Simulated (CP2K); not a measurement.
# GaH2ClO (SMILES [OH][GaH][Cl]) at PM6

What is the vertical ionisation energy of GaH2ClO at PM6? 

The results are computed with CP2K 2026.2.

10 further runs of the same task are left out: 6 that didn't finish, 4 set aside as unsound or not needed.

### Step 1. The system as given

GaH2ClO has 5 atoms, charge 0, and is taken as a singlet. As SMILES, `[OH][GaH][Cl]`. The shape is that of a PBE0-D4/def2-TZVP optimisation. This is one conformer, not always the lowest.

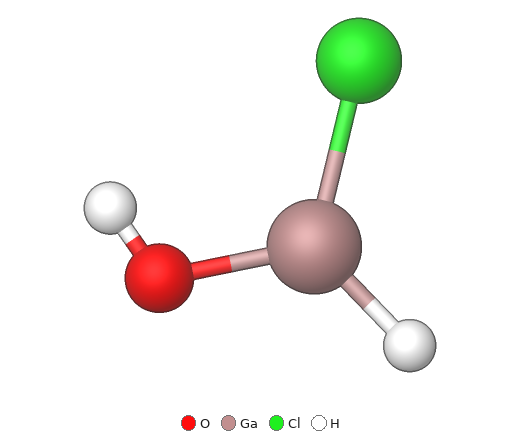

The structure, seen from a chosen angle (oxygen red, gallium pink, chlorine green, hydrogen white).

### Step 2. A single-point energy at PM6

File qs.inp:

```
&GLOBAL
    PROJECT qs
    RUN_TYPE ENERGY
    PRINT_LEVEL MEDIUM
&END GLOBAL
&FORCE_EVAL
    METHOD QS
    &DFT
        &QS
            METHOD PM6
            EPS_DEFAULT 1.0E-10
            &SE
                &COULOMB
                    CUTOFF [angstrom] 50
                    RC_RANGE [angstrom] 0
                &END COULOMB
                &EXCHANGE
                    CUTOFF [angstrom] 50
                    RC_RANGE [angstrom] 0
                &END EXCHANGE
            &END SE
        &END QS
        &POISSON
            PERIODIC NONE
            POISSON_SOLVER ANALYTIC
        &END POISSON
        ! SCF settings
        &SCF
            SCF_GUESS ATOMIC
            EPS_SCF 1.0E-06
            MAX_SCF 50
            &OT
                MINIMIZER DIIS
                PRECONDITIONER FULL_SINGLE_INVERSE
            &END OT
            &OUTER_SCF
                EPS_SCF 1.0E-06
                MAX_SCF 8
            &END OUTER_SCF
        &END SCF
        &PRINT
            &MOMENTS
                PERIODIC F
                REFERENCE COM
                MAX_MOMENT 1
            &END MOMENTS
            &MO_CUBES
                NLUMO 3
                NHOMO -1
                WRITE_CUBE F
            &END MO_CUBES
            &HIRSHFELD OFF
            &END HIRSHFELD
        &END PRINT
    &END DFT
    &SUBSYS
        &CELL
            ABC 19.1 19.2 17.1
            PERIODIC NONE
        &END CELL
        &COORD
            O     -1.152400     0.516000    -0.496900
            Ga     0.470000     0.208100     0.146200
            Cl     0.927500    -1.856600     0.504600
            H     -1.672300    -0.281800    -0.622300
            H      1.477200     1.340600     0.426900
        &END COORD
        &TOPOLOGY
            &CENTER_COORDINATES
            &END CENTER_COORDINATES
        &END TOPOLOGY
    &END SUBSYS
&END FORCE_EVAL
```

Launch:

```console
$ OMP_NUM_THREADS=1 cp2k.psmp qs.inp > qs.out
```

What it wrote:

```text
CP2K| version string:                                       CP2K version 2026.2
[...]
 GLOBAL| Method name                                                        CP2K
[...]
 GLOBAL| Run type                                                         ENERGY
[...]
                             - Atoms:                                          5
[...]
                             - Spherical basis functions:                     19
[...]
 Number of electrons:                                                         18
[...]
     1 OT DIIS     0.80E-01    0.0     0.36609908       -21.4150437309 -2.14E+01
[...]
    26 OT DIIS     0.80E-01    0.0     0.00000080       -23.3175902309 -3.02E-11
  *** SCF run converged in    26 steps ***
  Core-core repulsion energy [eV]:                            613.47406988913872
  Core Hamiltonian energy [eV]:                             -1035.63264088659525
  Two-electron integral energy [eV]:                         -424.69065476949504
  Electronic energy [eV]:                                   -1247.97796827134266
  Total energy [eV]:                                         -634.50389838220394
  Atomic reference energy [eV]:                               630.91170071476836
  Heat of formation [kcal/mol]:                               -82.83805269477908
[...]
 SE_DIPOLE| Moment [Debye]         -0.41901591      -0.62888195      -0.10345703
 SE_DIPOLE| Derivative [a.u.]       0.00000000       0.00000000       0.00000000
 *** WARNING in qs_scf_post_se.F:140 :: Printing of MO cube files not ***
 *** implemented for Semi-Empirical method.                           ***
 ENERGY| Total FORCE_EVAL ( QS ) energy [hartree]            -23.317590230874163
[...]
```

It took 0.34 s on 1 thread of Arm Neoverse V2, shared host.

### Step 3. The doublet cation at the same level

File run.inp:

```
&GLOBAL
  PROJECT run
  RUN_TYPE ENERGY
  PRINT_LEVEL MEDIUM
&END GLOBAL
&FORCE_EVAL
  METHOD Quickstep
  &DFT
    CHARGE 1
    MULTIPLICITY 2
    UKS T
    &QS
      METHOD PM6
      EPS_DEFAULT 1.0E-10
      &SE
        &COULOMB
          CUTOFF [angstrom] 50
          RC_RANGE [angstrom] 0
        &END COULOMB
        &EXCHANGE
          CUTOFF [angstrom] 50
          RC_RANGE [angstrom] 0
        &END EXCHANGE
      &END SE
    &END QS
    # no periodic images
    &POISSON
      PERIODIC NONE
      POISSON_SOLVER ANALYTIC
    &END POISSON
    &SCF
      SCF_GUESS ATOMIC
      EPS_SCF 1.0E-06
      MAX_SCF 50
      &OT
        MINIMIZER DIIS
        PRECONDITIONER FULL_SINGLE_INVERSE
      &END OT
      &OUTER_SCF
        EPS_SCF 1.0E-06
        MAX_SCF 8
      &END OUTER_SCF
    &END SCF
    &PRINT
      &MOMENTS
        PERIODIC F
        REFERENCE COM
        MAX_MOMENT 1
      &END MOMENTS
      &MO_CUBES
        NLUMO 3
        NHOMO -1
        WRITE_CUBE F
      &END MO_CUBES
      &HIRSHFELD OFF
      &END HIRSHFELD
    &END PRINT
  &END DFT
  # structure
  &SUBSYS
    &CELL
      ABC 19.1 19.2 17.1
      PERIODIC NONE
    &END CELL
    &COORD
      O     -1.152400     0.516000    -0.496900
      Ga     0.470000     0.208100     0.146200
      Cl     0.927500    -1.856600     0.504600
      H     -1.672300    -0.281800    -0.622300
      H      1.477200     1.340600     0.426900
    &END COORD
    &TOPOLOGY
      &CENTER_COORDINATES
      &END CENTER_COORDINATES
    &END TOPOLOGY
  &END SUBSYS
&END FORCE_EVAL
```

Launch:

```console
$ OMP_NUM_THREADS=1 cp2k.psmp run.inp > run.out
```

What it wrote:

```text
CP2K| version string:                                       CP2K version 2026.2
[...]
 GLOBAL| Method name                                                        CP2K
[...]
 GLOBAL| Run type                                                         ENERGY
[...]
                             - Atoms:                                          5
[...]
                             - Spherical basis functions:                     19
[...]
 Number of electrons:                                                          9
[...]
     1 OT DIIS     0.80E-01    0.0     0.18119562       -20.9751740073 -2.10E+01
[...]
    20 OT DIIS     0.80E-01    0.0     0.00000089       -22.9083293288 -5.26E-10
  *** SCF run converged in    20 steps ***
  Core-core repulsion energy [eV]:                            613.47406988913872
  Core Hamiltonian energy [eV]:                              -981.69672800688875
  Two-electron integral energy [eV]:                         -510.28936952395850
  Electronic energy [eV]:                                   -1236.84141276886794
  Total energy [eV]:                                         -623.36734287972922
  Atomic reference energy [eV]:                               630.91170071476836
  Heat of formation [kcal/mol]:                               173.97703850004936
[...]
 SE_DIPOLE| Moment [Debye]         -1.69866569       3.80793287      -0.98614096
 SE_DIPOLE| Derivative [a.u.]       0.00000000       0.00000000       0.00000000
 *** WARNING in qs_scf_post_se.F:140 :: Printing of MO cube files not ***
 *** implemented for Semi-Empirical method.                           ***
 ENERGY| Total FORCE_EVAL ( QS ) energy [hartree]            -22.908329328849458
[...]
```

Wall time 0.9 s (1 thread of Arm Neoverse V2, shared host).

### Step 4. Summary of results

At PM6:

```
                                          quantity           value
                     singlet GaH2ClO: total energy    -23.31759 Eh
                    singlet GaH2ClO: dipole moment          0.76 D
                singlet GaH2ClO: heat of formation  -82.8 kcal/mol
                      doublet cation: total energy    -22.90833 Eh
                 doublet cation: heat of formation  174.0 kcal/mol
vertical ionisation energy (to the doublet cation)       11.137 eV
```

What this shows: Removing an electron at fixed nuclei costs 11.14 eV (257 kcal/mol).
